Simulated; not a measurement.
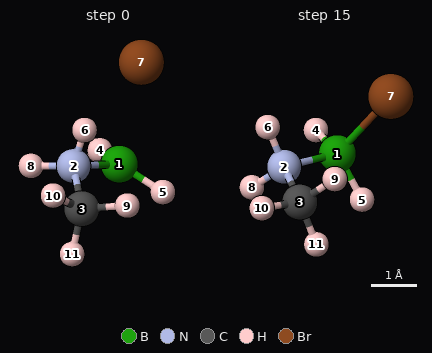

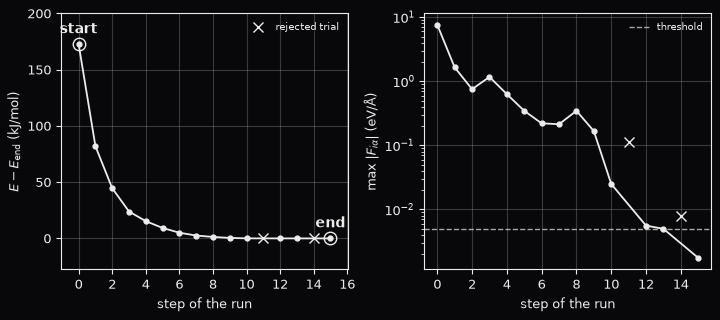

First and last geometry of a relaxation of CH$_{7}$BBrN (started from a transition state, displaced along its imaginary mode), with the history of the run. Style: ball-and-stick. Shown from a free direction.

The calculation used RKS PBE0-D4/def2-TZVP.

Input
```yaml
crystal:
  periodic: [false, false, false]
  atoms:
    - {symbol: B, position_ang: [-0.936913, 0.834304, 0.557767]}
    - {symbol: N, position_ang: [0.320978, -0.078092, 0.398201]}
    - {symbol: C, position_ang: [0.297770, -1.173193, -0.593796]}
    - {symbol: H, position_ang: [-1.112899, 1.261288, 1.651492]}
    - {symbol: H, position_ang: [-1.777632, 0.705171, -0.270696]}
    - {symbol: H, position_ang: [0.791584, 0.613398, 0.085902]}
    - {symbol: Br, position_ang: [0.813418, 2.520462, -0.563830]}
    - {symbol: H, position_ang: [0.691909, -0.397322, 1.297851]}
    - {symbol: H, position_ang: [-0.081463, -0.756053, -1.523338]}
    - {symbol: H, position_ang: [1.320690, -1.510828, -0.739711]}
    - {symbol: H, position_ang: [-0.327543, -2.019235, -0.299741]}
basis:
  gaussian: {orbitals: def2-TZVP}
hamiltonian: {xc: pbe0, dispersion: d4}
relax: {f_tol: 0.005, max_steps: 200}
```

Run as
```bash
dft run in.yaml --threads 8 --pin off --events-out ev --progress --plain --max-ram 19148MiB
```

Read the history and describe the run.

It converged. The largest move after the best rigid fit is that of Br7, 1.10 Å. Largest moves by element: Br 1.10 Å, H 0.75 Å, B 0.27 Å, C 0.17 Å, N 0.12 Å. Near-neighbour distances that change, for instance: H6–Br7 2.015 → 2.903 Å, B1–Br7 2.677 → 2.030 Å, N2–H6 0.893 → 1.018 Å, N2–Br7 2.814 → 2.902 Å. New bonds form, among them: B1–Br7 (2.68 → 2.03 Å). Bond angles that change, for instance: B1–N2–H6 90.4° → 107.2°, H4–B1–H5 125.2° → 115.9°, N2–B1–H5 115.8° → 107.3°. Over 13 accepted moves (15 points after the start) the energy falls by 172.6 kJ/mol. Largest force component: 7.6 eV/Å at the start, 0.0018 eV/Å at the end. The line search rejected the trial steps at points 11, 14 of the run, counted from 0. The forces were under the threshold at step 13 (counted from 0), but the run went on from there.

Time and hardware: the PBE0-D4/def2-TZVP run behind this (11 atoms in its input) took 29 s on 8 threads of Arm Neoverse V1. The host was shared, so the time is rough. The program was a development build.
